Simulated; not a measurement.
Molecular dynamics, with input and output: TaNH4Cl3OF (part 1 of 4)

TaNH4Cl3OF, computed with RHF/def2-SVP.

It belongs to a series of runs on one base structure; here: dynamics from the highest image of the converged band.

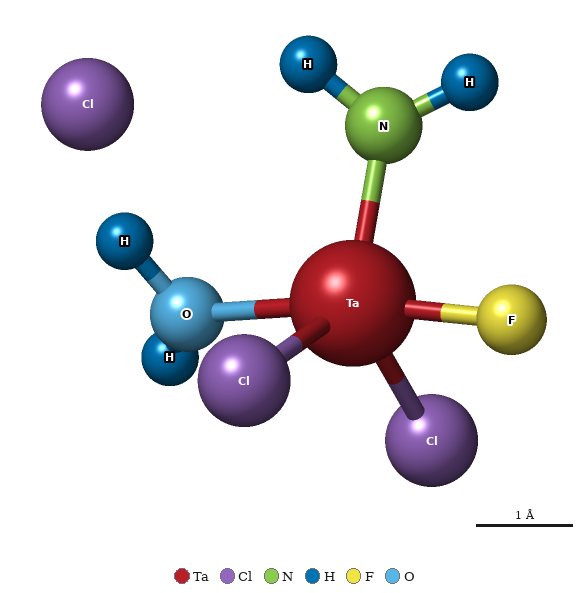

Figure 1. The structure as given in the input (ball-and-stick view, seen at a tilt). Sticks mark near contacts.

Input file
```yaml
crystal:
  periodic: [false, false, false]
  atoms:
    - { symbol: Ta, position_ang: [-0.38666, -0.174052, -0.05414] }
    - { symbol: Cl, position_ang: [3.03527, -0.639666, 0.179685] }
    - { symbol: "N", position_ang: [0.390989, 0.069119, 1.671431] }
    - { symbol: H, position_ang: [1.376023, -0.134013, 1.809662] }
    - { symbol: H, position_ang: [-0.052756, 0.529721, 2.44909] }
    - { symbol: Cl, position_ang: [0.339399, 0.934456, -1.944133] }
    - { symbol: F, position_ang: [-1.675642, 1.107177, 0.325436] }
    - { symbol: Cl, position_ang: [-2.142734, -1.725644, -0.137033] }
    - { symbol: O, position_ang: [0.728044, -1.900812, -0.545319] }
    - { symbol: H, position_ang: [0.47993, -2.807033, -0.678993] }
    - { symbol: H, position_ang: [1.738336, -1.714051, -0.375985] }
basis:
  gaussian: { orbitals: def2-SVP }
hamiltonian:
  xc: hf
md:
  timestep: 0.5
  n_steps: 200
  ensemble: nve
  temperature: 300.0
  initial_velocities: maxwell_boltzmann
  seed: 6250
```

Run as:
```bash
dft run input.yaml --threads 4 --pin off --max-ram 5120MiB --backend cpu --events-out ev --progress --plain --runs-dir out
```

Output
```
Engine: dft, aarch64-unknown-linux-gnu
Functional definition: HF
  exchange = exact_x
  correlation = 0
1526 factors; integrals over basis functions are off by at most 2.3e-4 eV
mean field evaluation 1: about -45315.4438 eV, gradient 5.9e1 eV
mean field evaluation 2: about -45315.6370 eV, gradient 5.9e1 eV
mean field evaluation 4: about -45323.1647 eV, gradient 5.2e0 eV
mean field evaluation 8: about -45323.2697 eV, gradient 6.5e-1 eV
mean field -45323.27125899 eV, -1665.5994975512 hartree, gradient 2.4e-5 eV, S^2 0.000000; 0 other end points of the search recorded, 0 dependent functions left out
the calculation of the forces begins
reference -45323.27125899 eV, -1665.5994975512 hartree; 46, 46 occupied and 102, 102 virtual orbitals, 1526 factors
md step     0: t =     0.00 fs  T =   300.0 K  F+E_penalty+E_count = -45323.27125899 eV  E_kin = 0.349002 eV  conserved = -45322.92225699 eV  (43 SCF iters)
these checks for a lower state are left out or cut short: starts, cluster_reference, orbital_swaps, neighbouring_geometries, increment
1526 factors; integrals over basis functions are off by at most 2.4e-4 eV
mean field evaluation 16: about -45322.9355 eV, gradient 3.9e0 eV
mean field -45323.26783247 eV, -1665.5993716288 hartree, gradient 1.7e-5 eV, S^2 0.000000; 0 other end points of the search recorded, 0 dependent functions left out
the calculation of the forces begins
reference -45323.26783247 eV, -1665.5993716288 hartree; 46, 46 occupied and 102, 102 virtual orbitals, 1526 factors
md step     1: t =     0.50 fs  T =   297.1 K  F+E_penalty+E_count = -45323.26783247 eV  E_kin = 0.345643 eV  conserved = -45322.92218936 eV  (44 SCF iters)
[... from here on the SCF iterations and repeated set-up lines of each step are left out, up to the last step ...]
md step     2: t =     1.00 fs  T =   289.0 K  F+E_penalty+E_count = -45323.25823826 eV  E_kin = 0.336252 eV  conserved = -45322.92198602 eV  (44 SCF iters)
md step     3: t =     1.50 fs  T =   278.5 K  F+E_penalty+E_count = -45323.24570555 eV  E_kin = 0.323962 eV  conserved = -45322.92174392 eV  (45 SCF iters)
md step     4: t =     2.00 fs  T =   268.6 K  F+E_penalty+E_count = -45323.23408111 eV  E_kin = 0.312520 eV  conserved = -45322.92156154 eV  (45 SCF iters)
md step     5: t =     2.50 fs  T =   262.0 K  F+E_penalty+E_count = -45323.22627433 eV  E_kin = 0.304771 eV  conserved = -45322.92150320 eV  (45 SCF iters)
md step     6: t =     3.00 fs  T =   259.3 K  F+E_penalty+E_count = -45323.22322531 eV  E_kin = 0.301642 eV  conserved = -45322.92158285 eV  (45 SCF iters)
md step     7: t =     3.50 fs  T =   259.5 K  F+E_penalty+E_count = -45323.22367610 eV  E_kin = 0.301913 eV  conserved = -45322.92176333 eV  (43 SCF iters)
md step     8: t =     4.00 fs  T =   260.3 K  F+E_penalty+E_count = -45323.22476600 eV  E_kin = 0.302798 eV  conserved = -45322.92196819 eV  (43 SCF iters)
md step     9: t =     4.50 fs  T =   258.9 K  F+E_penalty+E_count = -45323.22324998 eV  E_kin = 0.301143 eV  conserved = -45322.92210666 eV  (43 SCF iters)
md step    10: t =     5.00 fs  T =   253.4 K  F+E_penalty+E_count = -45323.21692871 eV  E_kin = 0.294820 eV  conserved = -45322.92210919 eV  (43 SCF iters)
md step    11: t =     5.50 fs  T =   243.9 K  F+E_penalty+E_count = -45323.20572139 eV  E_kin = 0.283757 eV  conserved = -45322.92196422 eV  (43 SCF iters)
md step    12: t =     6.00 fs  T =   232.2 K  F+E_penalty+E_count = -45323.19182560 eV  E_kin = 0.270091 eV  conserved = -45322.92173482 eV  (43 SCF iters)
md step    13: t =     6.50 fs  T =   221.1 K  F+E_penalty+E_count = -45323.17873443 eV  E_kin = 0.257200 eV  conserved = -45322.92153461 eV  (43 SCF iters)
md step    14: t =     7.00 fs  T =   213.2 K  F+E_penalty+E_count = -45323.16948898 eV  E_kin = 0.248020 eV  conserved = -45322.92146922 eV  (43 SCF iters)
md step    15: t =     7.50 fs  T =   209.3 K  F+E_penalty+E_count = -45323.16508902 eV  E_kin = 0.243519 eV  conserved = -45322.92156956 eV  (43 SCF iters)
md step    16: t =     8.00 fs  T =   208.2 K  F+E_penalty+E_count = -45323.16403133 eV  E_kin = 0.242261 eV  conserved = -45322.92177082 eV  (43 SCF iters)
md step    17: t =     8.50 fs  T =   207.4 K  F+E_penalty+E_count = -45323.16327057 eV  E_kin = 0.241313 eV  conserved = -45322.92195781 eV  (43 SCF iters)
md step    18: t =     9.00 fs  T =   204.5 K  F+E_penalty+E_count = -45323.15995948 eV  E_kin = 0.237923 eV  conserved = -45322.92203624 eV  (43 SCF iters)
md step    19: t =     9.50 fs  T =   198.5 K  F+E_penalty+E_count = -45323.15289489 eV  E_kin = 0.230914 eV  conserved = -45322.92198057 eV  (43 SCF iters)
md step    20: t =    10.00 fs  T =   190.1 K  F+E_penalty+E_count = -45323.14293173 eV  E_kin = 0.221098 eV  conserved = -45322.92183333 eV  (43 SCF iters)
md step    21: t =    10.50 fs  T =   181.1 K  F+E_penalty+E_count = -45323.13235218 eV  E_kin = 0.210682 eV  conserved = -45322.92167026 eV  (43 SCF iters)
md step    22: t =    11.00 fs  T =   173.8 K  F+E_penalty+E_count = -45323.12370765 eV  E_kin = 0.202148 eV  conserved = -45322.92155949 eV  (43 SCF iters)
md step    23: t =    11.50 fs  T =   169.5 K  F+E_penalty+E_count = -45323.11874920 eV  E_kin = 0.197212 eV  conserved = -45322.92153725 eV  (43 SCF iters)
md step    24: t =    12.00 fs  T =   168.7 K  F+E_penalty+E_count = -45323.11783967 eV  E_kin = 0.196236 eV  conserved = -45322.92160350 eV  (43 SCF iters)
md step    25: t =    12.50 fs  T =   170.4 K  F+E_penalty+E_count = -45323.11994161 eV  E_kin = 0.198212 eV  conserved = -45322.92173002 eV  (43 SCF iters)
md step    26: t =    13.00 fs  T =   172.9 K  F+E_penalty+E_count = -45323.12306127 eV  E_kin = 0.201188 eV  conserved = -45322.92187343 eV  (43 SCF iters)
md step    27: t =    13.50 fs  T =   174.5 K  F+E_penalty+E_count = -45323.12494568 eV  E_kin = 0.202960 eV  conserved = -45322.92198589 eV  (43 SCF iters)
md step    28: t =    14.00 fs  T =   173.5 K  F+E_penalty+E_count = -45323.12385343 eV  E_kin = 0.201830 eV  conserved = -45322.92202333 eV  (43 SCF iters)
md step    29: t =    14.50 fs  T =   169.6 K  F+E_penalty+E_count = -45323.11924318 eV  E_kin = 0.197284 eV  conserved = -45322.92195929 eV  (43 SCF iters)
md step    30: t =    15.00 fs  T =   163.6 K  F+E_penalty+E_count = -45323.11215425 eV  E_kin = 0.190347 eV  conserved = -45322.92180751 eV  (43 SCF iters)
md step    31: t =    15.50 fs  T =   157.6 K  F+E_penalty+E_count = -45323.10496594 eV  E_kin = 0.183336 eV  conserved = -45322.92163035 eV  (43 SCF iters)
md step    32: t =    16.00 fs  T =   153.8 K  F+E_penalty+E_count = -45323.10040676 eV  E_kin = 0.178888 eV  conserved = -45322.92151919 eV  (43 SCF iters)
md step    33: t =    16.50 fs  T =   153.5 K  F+E_penalty+E_count = -45323.10016697 eV  E_kin = 0.178628 eV  conserved = -45322.92153875 eV  (43 SCF iters)
md step    34: t =    17.00 fs  T =   156.7 K  F+E_penalty+E_count = -45323.10393191 eV  E_kin = 0.182251 eV  conserved = -45322.92168130 eV  (43 SCF iters)
md step    35: t =    17.50 fs  T =   161.3 K  F+E_penalty+E_count = -45323.10949988 eV  E_kin = 0.187628 eV  conserved = -45322.92187169 eV  (43 SCF iters)
md step    36: t =    18.00 fs  T =   165.0 K  F+E_penalty+E_count = -45323.11391594 eV  E_kin = 0.191899 eV  conserved = -45322.92201738 eV  (44 SCF iters)
md step    37: t =    18.50 fs  T =   165.8 K  F+E_penalty+E_count = -45323.11488571 eV  E_kin = 0.192825 eV  conserved = -45322.92206096 eV  (44 SCF iters)
md step    38: t =    19.00 fs  T =   163.0 K  F+E_penalty+E_count = -45323.11168160 eV  E_kin = 0.189682 eV  conserved = -45322.92199925 eV  (44 SCF iters)
md step    39: t =    19.50 fs  T =   157.6 K  F+E_penalty+E_count = -45323.10522971 eV  E_kin = 0.183361 eV  conserved = -45322.92186868 eV  (44 SCF iters)
md step    40: t =    20.00 fs  T =   151.2 K  F+E_penalty+E_count = -45323.09756677 eV  E_kin = 0.175847 eV  conserved = -45322.92172021 eV  (44 SCF iters)
md step    41: t =    20.50 fs  T =   145.6 K  F+E_penalty+E_count = -45323.09103851 eV  E_kin = 0.169436 eV  conserved = -45322.92160252 eV  (44 SCF iters)
md step    42: t =    21.00 fs  T =   142.7 K  F+E_penalty+E_count = -45323.08751020 eV  E_kin = 0.165955 eV  conserved = -45322.92155549 eV  (44 SCF iters)
md step    43: t =    21.50 fs  T =   142.8 K  F+E_penalty+E_count = -45323.08771952 eV  E_kin = 0.166116 eV  conserved = -45322.92160338 eV  (44 SCF iters)
md step    44: t =    22.00 fs  T =   145.4 K  F+E_penalty+E_count = -45323.09090043 eV  E_kin = 0.169159 eV  conserved = -45322.92174123 eV  (44 SCF iters)
md step    45: t =    22.50 fs  T =   148.7 K  F+E_penalty+E_count = -45323.09489307 eV  E_kin = 0.172972 eV  conserved = -45322.92192115 eV  (44 SCF iters)
md step    46: t =    23.00 fs  T =   150.3 K  F+E_penalty+E_count = -45323.09691629 eV  E_kin = 0.174856 eV  conserved = -45322.92206043 eV  (44 SCF iters)
md step    47: t =    23.50 fs  T =   148.5 K  F+E_penalty+E_count = -45323.09484954 eV  E_kin = 0.172769 eV  conserved = -45322.92208035 eV  (45 SCF iters)
md step    48: t =    24.00 fs  T =   143.1 K  F+E_penalty+E_count = -45323.08842283 eV  E_kin = 0.166466 eV  conserved = -45322.92195700 eV  (44 SCF iters)
md step    49: t =    24.50 fs  T =   135.7 K  F+E_penalty+E_count = -45323.07955655 eV  E_kin = 0.157810 eV  conserved = -45322.92174644 eV  (44 SCF iters)
md step    50: t =    25.00 fs  T =   128.9 K  F+E_penalty+E_count = -45323.07149068 eV  E_kin = 0.149932 eV  conserved = -45322.92155904 eV  (45 SCF iters)
md step    51: t =    25.50 fs  T =   125.2 K  F+E_penalty+E_count = -45323.06710245 eV  E_kin = 0.145608 eV  conserved = -45322.92149495 eV  (44 SCF iters)
md step    52: t =    26.00 fs  T =   125.3 K  F+E_penalty+E_count = -45323.06738200 eV  E_kin = 0.145798 eV  conserved = -45322.92158423 eV  (45 SCF iters)
md step    53: t =    26.50 fs  T =   128.2 K  F+E_penalty+E_count = -45323.07096674 eV  E_kin = 0.149194 eV  conserved = -45322.92177274 eV  (45 SCF iters)
md step    54: t =    27.00 fs  T =   131.5 K  F+E_penalty+E_count = -45323.07496006 eV  E_kin = 0.153002 eV  conserved = -45322.92195778 eV  (44 SCF iters)
md step    55: t =    27.50 fs  T =   132.8 K  F+E_penalty+E_count = -45323.07649398 eV  E_kin = 0.154446 eV  conserved = -45322.92204846 eV  (45 SCF iters)
md step    56: t =    28.00 fs  T =   130.8 K  F+E_penalty+E_count = -45323.07414415 eV  E_kin = 0.152138 eV  conserved = -45322.92200659 eV  (45 SCF iters)
md step    57: t =    28.50 fs  T =   126.1 K  F+E_penalty+E_count = -45323.06854179 eV  E_kin = 0.146685 eV  conserved = -45322.92185674 eV  (45 SCF iters)
md step    58: t =    29.00 fs  T =   120.6 K  F+E_penalty+E_count = -45323.06201142 eV  E_kin = 0.140343 eV  conserved = -45322.92166836 eV  (44 SCF iters)
md step    59: t =    29.50 fs  T =   116.9 K  F+E_penalty+E_count = -45323.05748640 eV  E_kin = 0.135960 eV  conserved = -45322.92152628 eV  (44 SCF iters)
md step    60: t =    30.00 fs  T =   116.6 K  F+E_penalty+E_count = -45323.05717557 eV  E_kin = 0.135679 eV  conserved = -45322.92149681 eV  (44 SCF iters)
md step    61: t =    30.50 fs  T =   120.3 K  F+E_penalty+E_count = -45323.06153079 eV  E_kin = 0.139934 eV  conserved = -45322.92159672 eV  (44 SCF iters)
md step    62: t =    31.00 fs  T =   126.5 K  F+E_penalty+E_count = -45323.06898568 eV  E_kin = 0.147202 eV  conserved = -45322.92178365 eV  (44 SCF iters)
md step    63: t =    31.50 fs  T =   132.9 K  F+E_penalty+E_count = -45323.07662537 eV  E_kin = 0.154653 eV  conserved = -45322.92197229 eV  (44 SCF iters)
md step    64: t =    32.00 fs  T =   137.1 K  F+E_penalty+E_count = -45323.08152080 eV  E_kin = 0.159447 eV  conserved = -45322.92207352 eV  (44 SCF iters)
md step    65: t =    32.50 fs  T =   137.6 K  F+E_penalty+E_count = -45323.08211985 eV  E_kin = 0.160084 eV  conserved = -45322.92203555 eV  (44 SCF iters)
md step    66: t =    33.00 fs  T =   135.1 K  F+E_penalty+E_count = -45323.07904042 eV  E_kin = 0.157168 eV  conserved = -45322.92187202 eV  (44 SCF iters)
md step    67: t =    33.50 fs  T =   131.7 K  F+E_penalty+E_count = -45323.07484532 eV  E_kin = 0.153185 eV  conserved = -45322.92166004 eV  (44 SCF iters)
md step    68: t =    34.00 fs  T =   130.1 K  F+E_penalty+E_count = -45323.07282868 eV  E_kin = 0.151320 eV  conserved = -45322.92150913 eV  (44 SCF iters)
md step    69: t =    34.50 fs  T =   132.2 K  F+E_penalty+E_count = -45323.07532731 eV  E_kin = 0.153824 eV  conserved = -45322.92150373 eV  (44 SCF iters)
md step    70: t =    35.00 fs  T =   138.2 K  F+E_penalty+E_count = -45323.08242339 eV  E_kin = 0.160769 eV  conserved = -45322.92165446 eV  (44 SCF iters)
md step    71: t =    35.50 fs  T =   146.1 K  F+E_penalty+E_count = -45323.09180177 eV  E_kin = 0.169918 eV  conserved = -45322.92188339 eV  (44 SCF iters)
md step    72: t =    36.00 fs  T =   152.9 K  F+E_penalty+E_count = -45323.09994078 eV  E_kin = 0.177872 eV  conserved = -45322.92206830 eV  (44 SCF iters)
md step    73: t =    36.50 fs  T =   156.3 K  F+E_penalty+E_count = -45323.10398250 eV  E_kin = 0.181869 eV  conserved = -45322.92211342 eV  (44 SCF iters)
md step    74: t =    37.00 fs  T =   155.8 K  F+E_penalty+E_count = -45323.10320483 eV  E_kin = 0.181202 eV  conserved = -45322.92200241 eV  (44 SCF iters)
md step    75: t =    37.50 fs  T =   152.6 K  F+E_penalty+E_count = -45323.09929223 eV  E_kin = 0.177493 eV  conserved = -45322.92179971 eV  (43 SCF iters)
md step    76: t =    38.00 fs  T =   149.4 K  F+E_penalty+E_count = -45323.09536402 eV  E_kin = 0.173756 eV  conserved = -45322.92160784 eV  (44 SCF iters)
md step    77: t =    38.50 fs  T =   148.6 K  F+E_penalty+E_count = -45323.09439884 eV  E_kin = 0.172887 eV  conserved = -45322.92151185 eV  (44 SCF iters)
md step    78: t =    39.00 fs  T =   151.6 K  F+E_penalty+E_count = -45323.09790529 eV  E_kin = 0.176362 eV  conserved = -45322.92154339 eV  (44 SCF iters)
md step    79: t =    39.50 fs  T =   157.9 K  F+E_penalty+E_count = -45323.10540692 eV  E_kin = 0.183730 eV  conserved = -45322.92167722 eV  (44 SCF iters)
md step    80: t =    40.00 fs  T =   165.9 K  F+E_penalty+E_count = -45323.11481380 eV  E_kin = 0.192961 eV  conserved = -45322.92185269 eV  (44 SCF iters)
md step    81: t =    40.50 fs  T =   173.1 K  F+E_penalty+E_count = -45323.12336889 eV  E_kin = 0.201368 eV  conserved = -45322.92200069 eV  (44 SCF iters)
md step    82: t =    41.00 fs  T =   177.7 K  F+E_penalty+E_count = -45323.12874529 eV  E_kin = 0.206680 eV  conserved = -45322.92206549 eV  (44 SCF iters)
md step    83: t =    41.50 fs  T =   178.7 K  F+E_penalty+E_count = -45323.12993042 eV  E_kin = 0.207910 eV  conserved = -45322.92202091 eV  (44 SCF iters)
md step    84: t =    42.00 fs  T =   176.9 K  F+E_penalty+E_count = -45323.12762606 eV  E_kin = 0.205744 eV  conserved = -45322.92188203 eV  (44 SCF iters)
md step    85: t =    42.50 fs  T =   173.9 K  F+E_penalty+E_count = -45323.12399064 eV  E_kin = 0.202284 eV  conserved = -45322.92170646 eV  (44 SCF iters)
md step    86: t =    43.00 fs  T =   172.1 K  F+E_penalty+E_count = -45323.12173122 eV  E_kin = 0.200156 eV  conserved = -45322.92157493 eV  (44 SCF iters)
md step    87: t =    43.50 fs  T =   173.0 K  F+E_penalty+E_count = -45323.12285482 eV  E_kin = 0.201300 eV  conserved = -45322.92155437 eV  (44 SCF iters)
md step    88: t =    44.00 fs  T =   177.1 K  F+E_penalty+E_count = -45323.12766331 eV  E_kin = 0.206007 eV  conserved = -45322.92165680 eV  (42 SCF iters)
md step    89: t =    44.50 fs  T =   182.9 K  F+E_penalty+E_count = -45323.13459213 eV  E_kin = 0.212766 eV  conserved = -45322.92182636 eV  (43 SCF iters)
md step    90: t =    45.00 fs  T =   188.3 K  F+E_penalty+E_count = -45323.14106006 eV  E_kin = 0.219087 eV  conserved = -45322.92197301 eV  (43 SCF iters)
md step    91: t =    45.50 fs  T =   191.5 K  F+E_penalty+E_count = -45323.14482966 eV  E_kin = 0.222801 eV  conserved = -45322.92202899 eV  (43 SCF iters)
md step    92: t =    46.00 fs  T =   191.7 K  F+E_penalty+E_count = -45323.14504051 eV  E_kin = 0.223057 eV  conserved = -45322.92198386 eV  (43 SCF iters)
md step    93: t =    46.50 fs  T =   189.6 K  F+E_penalty+E_count = -45323.14238827 eV  E_kin = 0.220512 eV  conserved = -45322.92187593 eV  (43 SCF iters)
md step    94: t =    47.00 fs  T =   186.4 K  F+E_penalty+E_count = -45323.13856448 eV  E_kin = 0.216808 eV  conserved = -45322.92175673 eV  (43 SCF iters)
md step    95: t =    47.50 fs  T =   183.8 K  F+E_penalty+E_count = -45323.13545877 eV  E_kin = 0.213793 eV  conserved = -45322.92166623 eV  (43 SCF iters)
md step    96: t =    48.00 fs  T =   183.0 K  F+E_penalty+E_count = -45323.13451900 eV  E_kin = 0.212893 eV  conserved = -45322.92162638 eV  (43 SCF iters)
md step    97: t =    48.50 fs  T =   184.6 K  F+E_penalty+E_count = -45323.13638382 eV  E_kin = 0.214738 eV  conserved = -45322.92164538 eV  (43 SCF iters)
md step    98: t =    49.00 fs  T =   188.3 K  F+E_penalty+E_count = -45323.14074459 eV  E_kin = 0.219025 eV  conserved = -45322.92171910 eV  (44 SCF iters)
md step    99: t =    49.50 fs  T =   193.1 K  F+E_penalty+E_count = -45323.14642033 eV  E_kin = 0.224592 eV  conserved = -45322.92182814 eV  (43 SCF iters)
md step   100: t =    50.00 fs  T =   197.5 K  F+E_penalty+E_count = -45323.15168027 eV  E_kin = 0.229743 eV  conserved = -45322.92193705 eV  (43 SCF iters)
md step   101: t =    50.50 fs  T =   200.1 K  F+E_penalty+E_count = -45323.15480883 eV  E_kin = 0.232806 eV  conserved = -45322.92200277 eV  (48 SCF iters)
md step   102: t =    51.00 fs  T =   200.1 K  F+E_penalty+E_count = -45323.15477760 eV  E_kin = 0.232786 eV  conserved = -45322.92199145 eV  (43 SCF iters)
md step   103: t =    51.50 fs  T =   197.6 K  F+E_penalty+E_count = -45323.15175939 eV  E_kin = 0.229861 eV  conserved = -45322.92189846 eV  (43 SCF iters)
md step   104: t =    52.00 fs  T =   193.8 K  F+E_penalty+E_count = -45323.14717873 eV  E_kin = 0.225417 eV  conserved = -45322.92176125 eV  (43 SCF iters)
md step   105: t =    52.50 fs  T =   190.4 K  F+E_penalty+E_count = -45323.14312628 eV  E_kin = 0.221478 eV  conserved = -45322.92164835 eV  (43 SCF iters)
md step   106: t =    53.00 fs  T =   188.8 K  F+E_penalty+E_count = -45323.14131390 eV  E_kin = 0.219692 eV  conserved = -45322.92162235 eV  (43 SCF iters)
```

Cost: the run behind this (11 atoms in its input) took 7.8 min of wall time on 4 threads of Arm Neoverse V1, with a peak memory of 0.46 GiB. The host was shared, and the program was a development build.
